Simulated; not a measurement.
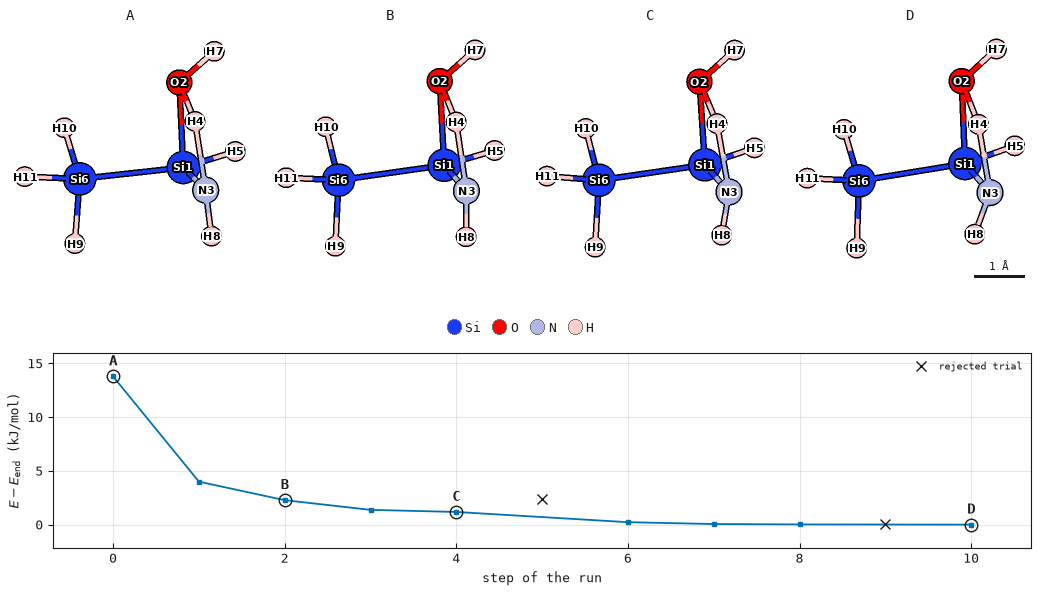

Frames of a constrained relaxation of Si2NH7O, marked on the history of the run. The picture is a ball-and-stick view, seen from a free direction.

The reaction that was planned forms O2–H4 and breaks Si1–O2, N3–H4 (atoms numbered from 1 in input order).

Computed with RKS PBE0-D4/def2-SVP.

Input
```yaml
crystal:
  periodic: [false, false, false]
  atoms:
    - {symbol: Si, position_ang: [0.268000, 0.344300, -0.519700]}
    - {symbol: O, position_ang: [-0.311000, 1.492100, 0.932500]}
    - {symbol: N, position_ang: [1.728400, 0.780600, 0.127400]}
    - {symbol: H, position_ang: [0.851800, 1.466600, 0.994300]}
    - {symbol: H, position_ang: [-0.281700, 1.112700, -1.659800]}
    - {symbol: Si, position_ang: [-0.865900, -1.625500, -0.176700]}
    - {symbol: H, position_ang: [-0.634800, 2.362900, 0.697800]}
    - {symbol: H, position_ang: [2.648400, 0.420100, -0.066300]}
    - {symbol: H, position_ang: [-0.465900, -2.619200, -1.185700]}
    - {symbol: H, position_ang: [-2.328000, -1.499700, -0.275900]}
    - {symbol: H, position_ang: [-0.609400, -2.235000, 1.132200]}
basis:
  gaussian: {orbitals: def2-SVP}
hamiltonian: {xc: pbe0, dispersion: d4}
relax: {f_tol: 0.04, max_steps: 150, escape_saddle: false, constraints: [{distance: [1, 3]}, {distance: [0, 1]}, {distance: [2, 3]}]}
```

Command:
```bash
dft run in.yaml --threads 4 --pin off --events-out ev --progress --plain --max-ram 9574MiB
```

Question: What happens along the run?

Answer: The energy falls by 13.8 kJ/mol in 8 accepted moves (10 points after the start). The largest force component left free by the constraints goes from 0.79 to 0.0049 eV/Å. The line search rejected the trial steps at points 5, 9 of the run, counted from 0. The atom that moves furthest after the best rigid fit is H8 (0.34 Å). Largest moves by element: H 0.34 Å, N 0.13 Å, Si 0.09 Å, O 0.09 Å. Some distances before and after: Si1–Si6 2.299 → 2.352 Å, Si6–H11 1.466 → 1.494 Å, Si6–H10 1.471 → 1.496 Å, Si1–H5 1.481 → 1.500 Å. Bond angles that change, for instance: Si1–Si6–H11 113.8° → 109.4°, O2–Si1–Si6 104.4° → 107.8°, Si1–O2–H4 74.3° → 70.8°. From step 0 to 2: H8 moves most (0.11 Å), energy −11.5 kJ/mol. From step 2 to 4: H8 moves most (0.09 Å), energy −1.10 kJ/mol. From step 4 to 10: H8 moves most (0.14 Å), energy −1.18 kJ/mol.

The PBE0-D4/def2-SVP run behind this (11 atoms in its input) took 15 s (wall time) on 4 threads of AMD EPYC 7B13. The host was shared, and the program was a development build.
